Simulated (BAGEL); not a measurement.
# GeNH5 (SMILES [NH2][GeH3]) at HF/STO-3G (density fitting with qzvpp-jkfit)

What is the vertical ionisation energy of GeNH5 at HF/STO-3G (density fitting with qzvpp-jkfit)? 

The results are computed with BAGEL 1.2.2.

4 further runs of the same task are left out: 2 that didn't finish, 2 set aside as unsound or not needed.

**1. The system as given**

GeNH5: 7 atoms, total charge 0, spin state singlet. As SMILES, `[NH2][GeH3]`. The coordinates come from a PBE0-D4/def2-TZVP relaxation.

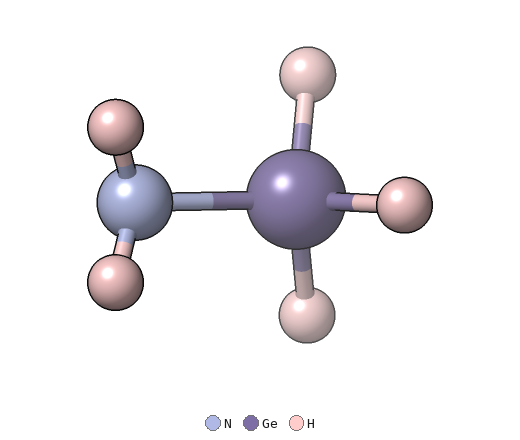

The structure, seen from a chosen angle (nitrogen light blue, germanium purple, hydrogen pink).

**2. A single-point energy at HF/STO-3G (density fitting with qzvpp-jkfit)**

Input file input.json:

```json
{ "bagel" : [

{
  "title" : "molecule",
  "basis" : "sto-3g",
  "df_basis" : "qzvpp-jkfit",
  "angstrom" : "true",
  "geometry" : [
    { "atom" : "N", "xyz" : [      -0.107500,      -1.162200,      -0.097000 ] },
    { "atom" : "Ge", "xyz" : [       0.157800,       0.661500,      -0.112100 ] },
    { "atom" : "H", "xyz" : [       0.362800,      -1.634300,       0.663400 ] },
    { "atom" : "H", "xyz" : [      -1.082500,      -1.429000,      -0.075400 ] },
    { "atom" : "H", "xyz" : [      -0.576500,       1.207700,      -1.345800 ] },
    { "atom" : "H", "xyz" : [      -0.365100,       1.397200,       1.145200 ] },
    { "atom" : "H", "xyz" : [       1.672400,       0.891400,      -0.224200 ] }
  ]
},

{
  "title" : "hf"
},

{
  "title" : "print",
  "file" : "orbitals.molden",
  "orbitals" : "true"
}

]}
```

Command:

```bash
$ BAGEL_NUM_THREADS=1 BAGEL input.json > input.out
```

The log of the run:

```text
* using 1 threads per process

  ===============================================================
  ===============================================================

  *** Geometry ***

  { "atom" : "N", "xyz" : [     -0.203146,     -2.196240,     -0.183303 ] },
  { "atom" : "Ge", "xyz" : [      0.298199,      1.250054,     -0.211838 ] },
  { "atom" : "H", "xyz" : [      0.685593,     -3.088379,      1.253644 ] },
  { "atom" : "H", "xyz" : [     -2.045629,     -2.700419,     -0.142485 ] },
  { "atom" : "H", "xyz" : [     -1.089427,      2.282222,     -2.543193 ] },
  { "atom" : "H", "xyz" : [     -0.689939,      2.640325,      2.164114 ] },
  { "atom" : "H", "xyz" : [      3.160378,      1.684502,     -0.423677 ] },

  Number of auxiliary basis functions:      433

  Since a DF basis is specified, we compute 2- and 3-index integrals:
    o Being stored without compression. Storage requirement is 0.003 GB

  Number of basis functions:       28
  Number of electrons      :       44

    * METHOD: MOLECULE                             0.13

  *** RHF ***

  === Nuclear Repulsion ===
   124.5228051908

      * DIIS with orbital gradients will be used.

  === RHF iteration (sto-3g) ===
      0      -2108.38067670          0.00919413           0.01
      1      -2108.40344124          0.00240389           0.01
      2      -2108.40533317          0.00060486           0.01
      3      -2108.40555402          0.00008776           0.01
      4      -2108.40556026          0.00001443           0.01
      5      -2108.40556045          0.00000320           0.01
      6      -2108.40556046          0.00000070           0.01
      7      -2108.40556046          0.00000012           0.01
      8      -2108.40556046          0.00000001           0.01
      9      -2108.40556046          0.00000000           0.01
    * SCF iteration converged.

    * Permanent dipole moment:
           (    0.212091,    -0.169699,    -0.461646) a.u.

    * METHOD: HF                                   0.22

    * METHOD: PRINT                                0.00

  ===============================================================
```

Run time: 0.48 s. Hardware: 1 thread of Arm Neoverse V1, shared host; peak memory 0.081 GiB.

**3. The doublet cation at the same level**

Input file input.json:

```json
{ "bagel": [

{
  "title": "molecule",
  "basis": "sto-3g",
  "df_basis": "qzvpp-jkfit",
  "angstrom": "true",
  "geometry": [
    { "atom": "N", "xyz": [      -0.107500,      -1.162200,      -0.097000 ] },
    { "atom": "Ge", "xyz": [       0.157800,       0.661500,      -0.112100 ] },
    { "atom": "H", "xyz": [       0.362800,      -1.634300,       0.663400 ] },
    { "atom": "H", "xyz": [      -1.082500,      -1.429000,      -0.075400 ] },
    { "atom": "H", "xyz": [      -0.576500,       1.207700,      -1.345800 ] },
    { "atom": "H", "xyz": [      -0.365100,       1.397200,       1.145200 ] },
    { "atom": "H", "xyz": [       1.672400,       0.891400,      -0.224200 ] }
  ]
},

{
  "title": "uhf",
  "charge": 1,
  "nopen": 1
},

{
  "title": "print",
  "file": "orbitals.molden",
  "orbitals": "true"
}

]}
```

Command:

```bash
$ BAGEL_NUM_THREADS=1 BAGEL input.json > input.out
```

The log of the run:

```text
* using 1 threads per process

  ===============================================================
  ===============================================================

  *** Geometry ***

  { "atom" : "N", "xyz" : [     -0.203146,     -2.196240,     -0.183303 ] },
  { "atom" : "Ge", "xyz" : [      0.298199,      1.250054,     -0.211838 ] },
  { "atom" : "H", "xyz" : [      0.685593,     -3.088379,      1.253644 ] },
  { "atom" : "H", "xyz" : [     -2.045629,     -2.700419,     -0.142485 ] },
  { "atom" : "H", "xyz" : [     -1.089427,      2.282222,     -2.543193 ] },
  { "atom" : "H", "xyz" : [     -0.689939,      2.640325,      2.164114 ] },
  { "atom" : "H", "xyz" : [      3.160378,      1.684502,     -0.423677 ] },

  Number of auxiliary basis functions:      433

  Since a DF basis is specified, we compute 2- and 3-index integrals:
    o Being stored without compression. Storage requirement is 0.003 GB

  Number of basis functions:       28
  Number of electrons      :       44

    * METHOD: MOLECULE                             0.13

  *** Open-shell HF ***

  === Nuclear Repulsion ===
   124.5228051908

      * DIIS with orbital gradients will be used.

  === UHF iteration (sto-3g) ===
      0      -2108.13673888          0.02028239           0.03
      1      -2108.17919588          0.00646011           0.03
      2      -2108.18629384          0.00311173           0.03
      3      -2108.18824815          0.00113953           0.03
      4      -2108.18867113          0.00022466           0.03
      5      -2108.18873209          0.00011714           0.03
      6      -2108.18875319          0.00005644           0.03
      7      -2108.18875676          0.00001758           0.03
      8      -2108.18875679          0.00000676           0.03
      9      -2108.18875704          0.00000287           0.03
     10      -2108.18875709          0.00000104           0.03
     11      -2108.18875709          0.00000045           0.03
     12      -2108.18875709          0.00000014           0.03
     13      -2108.18875709          0.00000005           0.03
     14      -2108.18875709          0.00000002           0.03
     15      -2108.18875709          0.00000001           0.03
    * SCF iteration converged.

    * S^2 (UHF) is 0.7604

    * Permanent dipole moment:
           (    0.509667,     1.761609,    -0.513494) a.u.

    * METHOD: UHF                                  0.52

    * METHOD: PRINT                                0.00

  ===============================================================
```

Run time: 0.77 s. Hardware: 1 thread of Arm Neoverse V1, shared host; peak memory 0.081 GiB.

**4. Summary of results**

Level: HF/STO-3G (density fitting with qzvpp-jkfit).

| quantity | value |
| --- | --- |
| singlet GeNH5: total energy | -2108.40556 Eh |
| singlet GeNH5: dipole moment | 1.36 D |
| singlet GeNH5: HOMO energy | -8.21 eV |
| singlet GeNH5: LUMO energy | 12.46 eV |
| singlet GeNH5: HOMO–LUMO gap | 20.67 eV |
| doublet cation: total energy | -2108.18876 Eh |
| doublet cation: ⟨S²⟩ | 0.760 |
| vertical ionisation energy (to the doublet cation) | 5.900 eV |

In words: Removing an electron at fixed nuclei costs 5.90 eV (136 kcal/mol). The negative HOMO energy of the first species, 8.21 eV, lies 2.31 eV above that difference. In a minimal basis such a difference can be off by several eV, whatever the method.
